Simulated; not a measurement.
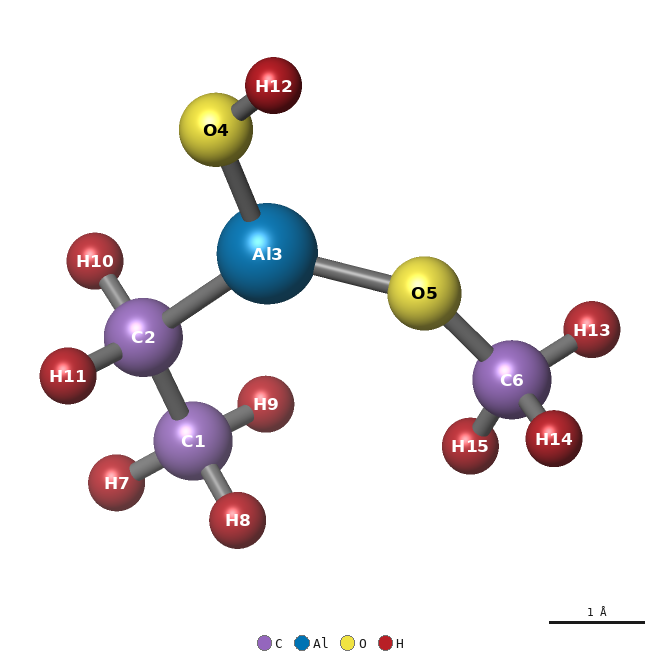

The view is orthographic, and the bar gives the scale. Computed geometry: PBE-D4/def2-SVP optimisation. No frequency run is at hand to confirm it as a minimum.

Write Cartesian coordinates in Å in the frame of the picture: x to the right, y up, z towards the viewer, origin at the mean of the atomic positions.

```xyz
15
C3H9AlO2
C   -1.08  -1.01  -1.31
C   -1.60   0.08  -0.37
Al  -0.29   0.97   0.79
O   -0.84   2.27   1.77
O    1.36   0.55   0.93
C    2.29  -0.36   0.41
H   -1.89  -1.45  -1.94
H   -0.61  -1.85  -0.76
H   -0.31  -0.62  -2.01
H   -2.11   0.89  -0.94
H   -2.40  -0.32   0.30
H   -0.23   2.74   2.36
H    3.13   0.17  -0.09
H    2.73  -0.99   1.22
H    1.85  -1.06  -0.34
```

Cost: the calculation behind this (15 atoms in its input) took 47 s of wall time on 2 threads of AMD EPYC 7R13. The host was shared, so the time is rough. The program was a development build.
